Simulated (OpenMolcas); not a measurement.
# H4Sb2 (Sb2H4): FNO-MP2/ANO-RCC-MB (DKH2, RICD fitting, electric field -0.02 a.u., field axis x, virtual fraction 0.8)

What is the energy change on altering one bond length of H4Sb2 (Sb2H4) at FNO-MP2/ANO-RCC-MB (DKH2, RICD fitting, electric field -0.02 a.u., field axis x, virtual fraction 0.8)? 

The results are computed with OpenMolcas 26.06.

## (1) The system as given

H4Sb2 has 6 atoms, charge 0, and is taken as a singlet. Geometry: a GFN2-xTB relaxation, a rough one for these elements and not checked as a minimum.

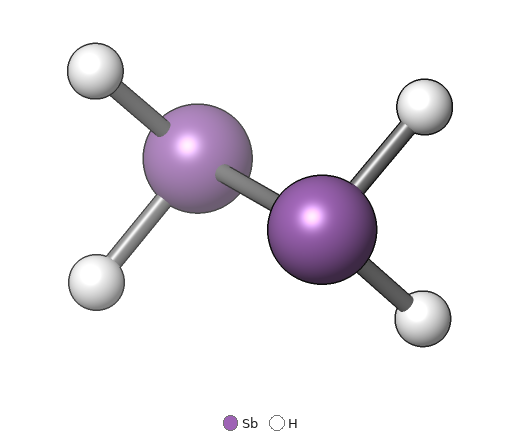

Viewed from a chosen angle; antimony purple, hydrogen white.

## (2) The energy at FNO-MP2/ANO-RCC-MB (DKH2, RICD fitting, electric field -0.02 a.u., field axis x, virtual fraction 0.8)

The input, calc.input:

```
* H4Sb2 FNO-MP2

&GATEWAY
  Coord
  6
  bohr
  Sb     0.64726899    -1.34981247     2.13584406
  Sb    -0.62727569     1.35618085    -2.13319844
  H      3.41596343    -2.17004810     0.74171750
  H     -0.62563163    -3.96969098     0.80305801
  H      0.60492023     3.99127165    -0.78453870
  H     -3.41524533     2.14211795    -0.76290133
  Basis = ANO-RCC-MB
  Group = NoSym
  RICD
  aCD

&SEWARD
  Relativistic = R02O02
  Expert

&FFPT
  Dipole
  X 0.02

&SCF
  PrOrbitals = 1 2

&MBPT2
  FNOMP2 = 0.8
  DoMP2
  Frozen = 36
```

Started as:

```sh
$ export MOLCAS_MEM=1860
$ pymolcas calc.input > calc.log
```

Log:

```text
--- Start Module: gateway ---

                                              &GATEWAY

                       available to each process: 1.9 GB of memory, 1 thread

++    Symmetry information:
      ---------------------

                    Character Table for C1

                             E
                    a        1  x, y, xy, Rz, z, xz, Ry, yz, Rx, I
--

++    Basis set information:
      ----------------------

      Basis set label: SB.ANO-RCC...5S4P2D.

      Electronic valence basis set:
      ------------------
      Associated Effective Charge  51.000000 au
      Associated Actual Charge     51.000000 au
      Nuclear Model: Point charge

      Shell  nPrim  nBasis  Cartesian Spherical Contaminant
         s      22       5        X
         p      19       4        X
         d      13       2                 X

      Basis set label: H.ANO-RCC...1S.

[... 62 lines left out ...]
 ###    WARNING:  EXPERT option is ON!                                       ###
[... 84 lines left out ...]
      Nuclear repulsion energy =  597.12713255
[... 44 lines left out ...]
                                   SCF        iterations: Energy and convergence statistics
[... 20 lines left out ...]
 *                                             SCF/KS-DFT Program, Final results                                             *
[... 158 lines left out ...]
      Dipole Moment (debye):
[... 35 lines left out ...]
      Nuclear repulsion energy =  597.12713255
[... 44 lines left out ...]
 Secondary orbitals after selection:   4
 Deleted orbitals after selection:     1

 Energies of the active virtual orbitals

 symmetry species 1                          0.054221      0.169724      0.195415      0.308209

-------------------------------------------------------
 End FNO-MP2 section
-------------------------------------------------------

       SCF energy                           =   -12955.1559491797 a.u.
       Second-order correlation energy      =       -0.0492551190 a.u.
       ( Opposite-Spin contribution         =       -0.0447683401 )
       ( Same-Spin contribution             =       -0.0011014188 )
       ( Truncation error estimate          =       -0.0033853601 )

       Total energy                         =   -12955.2052042987 a.u.

       Reference weight ( Cref**2 )         =        0.96548

::    Total MBPT2 energy                           -12955.2052042987

       Zeroth-order energy (E0)             =    -7522.5119959591 a.u.

       Shanks-type energy S1(E)             =   -12955.2052047453 a.u.

--- Stop Module: mbpt2 /rc=_RC_ALL_IS_WELL_ ---

.##################.
.# Happy landing! #.
.##################.

    Timing: Wall=11.97 User=10.84 System=1.13
```

Run time: 12 s. Hardware: 1 thread of Arm Neoverse V1, shared host; peak memory 0.24 GiB.

## (3) The distorted shape, same level

The input, calc.input:

```
* H4Sb2 FNO-MP2

&GATEWAY
 COORD
 6
 bohr
 Sb     1.92016961     1.27006792     3.46863010
 Sb     0.64562493     3.97606124    -0.80041240
 H      4.68886405     0.44983230     2.07450355
 H     -0.62563163    -3.96969098     0.80305801
 H      1.87782085     6.61115204     0.54824734
 H     -2.14234471     4.76199834     0.56988471
 BASIS
 ANO-RCC-MB
 GROUP
 NoSym
 RICD
 ACD

&SEWARD
 RELATIVISTIC
 R02O02
 EXPERT

&FFPT
 DIPOLE
 X 0.02

&SCF
 PRORBITALS
 1 2

&MBPT2
 FNOMP2
 0.8
 DOMP2
 FROZEN
 36
```

Started as:

```sh
$ export MOLCAS_MEM=1860
$ pymolcas calc.input > calc.log
```

Log:

```text
--- Start Module: gateway ---

                                              &GATEWAY

                       available to each process: 1.9 GB of memory, 1 thread

++    Symmetry information:
      ---------------------

                    Character Table for C1

                             E
                    a        1  x, y, xy, Rz, z, xz, Ry, yz, Rx, I
--

++    Basis set information:
      ----------------------

      Basis set label: SB.ANO-RCC...5S4P2D.

      Electronic valence basis set:
      ------------------
      Associated Effective Charge  51.000000 au
      Associated Actual Charge     51.000000 au
      Nuclear Model: Point charge

      Shell  nPrim  nBasis  Cartesian Spherical Contaminant
         s      22       5        X
         p      19       4        X
         d      13       2                 X

      Basis set label: H.ANO-RCC...1S.

[... 62 lines left out ...]
 ###    WARNING:  EXPERT option is ON!                                       ###
[... 84 lines left out ...]
      Nuclear repulsion energy =  586.83599768
[... 44 lines left out ...]
                                   SCF        iterations: Energy and convergence statistics
[... 26 lines left out ...]
 *                                             SCF/KS-DFT Program, Final results                                             *
[... 145 lines left out ...]
      Dipole Moment (debye):
[... 35 lines left out ...]
      Nuclear repulsion energy =  586.83599768
[... 44 lines left out ...]
 Secondary orbitals after selection:   4
 Deleted orbitals after selection:     1

 Energies of the active virtual orbitals

 symmetry species 1                         -0.050743      0.074717      0.200664      0.242886

-------------------------------------------------------
 End FNO-MP2 section
-------------------------------------------------------

       SCF energy                           =   -12954.9859490833 a.u.
       Second-order correlation energy      =       -0.1032305435 a.u.
       ( Opposite-Spin contribution         =       -0.0962710762 )
       ( Same-Spin contribution             =       -0.0024355581 )
       ( Truncation error estimate          =       -0.0045239092 )

       Total energy                         =   -12955.0891796268 a.u.

       Reference weight ( Cref**2 )         =        0.86077

::    Total MBPT2 energy                           -12955.0891796268

       Zeroth-order energy (E0)             =    -7529.8153333798 a.u.

       Shanks-type energy S1(E)             =   -12955.0891815911 a.u.

--- Stop Module: mbpt2 /rc=_RC_ALL_IS_WELL_ ---

.##################.
.# Happy landing! #.
.##################.

    Timing: Wall=12.38 User=11.20 System=1.17
```

Run time: 13 s. Hardware: 1 thread of Arm Neoverse V1, shared host; peak memory 0.24 GiB.

## (4) Outcome

Level: FNO-MP2/ANO-RCC-MB (DKH2, RICD fitting, electric field -0.02 a.u., field axis x, virtual fraction 0.8), 36 core orbitals frozen.

| quantity | value |
| --- | --- |
| first shape: total energy | -12955.20520 Eh |
| first shape: dipole moment (mean-field density) | 2.39 D |
| first shape: HOMO–LUMO gap (Hartree–Fock orbitals) | 10.75 eV |
| first shape: correlation energy (36 core orbitals frozen) | -49.3 mEh |
| distorted shape: total energy | -12955.08918 Eh |
| distorted shape: dipole moment (mean-field density) | 3.12 D |
| distorted shape: HOMO–LUMO gap (Hartree–Fock orbitals) | 6.32 eV |
| distorted shape: correlation energy (36 core orbitals frozen) | -103.2 mEh |
| energy change with the Sb1–H4 bond stretched from 1.695 to 3.390 Å | 3.157 eV |

What this shows: One bond (distorted shape) is far stretched, which a spin-restricted single reference describes badly; perturbation theory on it can break down and give far too much correlation. With the Sb1–H4 bond stretched from 1.695 to 3.390 Å the energy rises by 3.16 eV (73 kcal/mol). The first shape isn't relaxed at this level, so the change isn't measured from a minimum. A restricted reference can't describe the breaking bond well at this length. Mulliken charges (first shape) of the mean-field density run from -0.14 on H3 to +0.11 on Sb2.
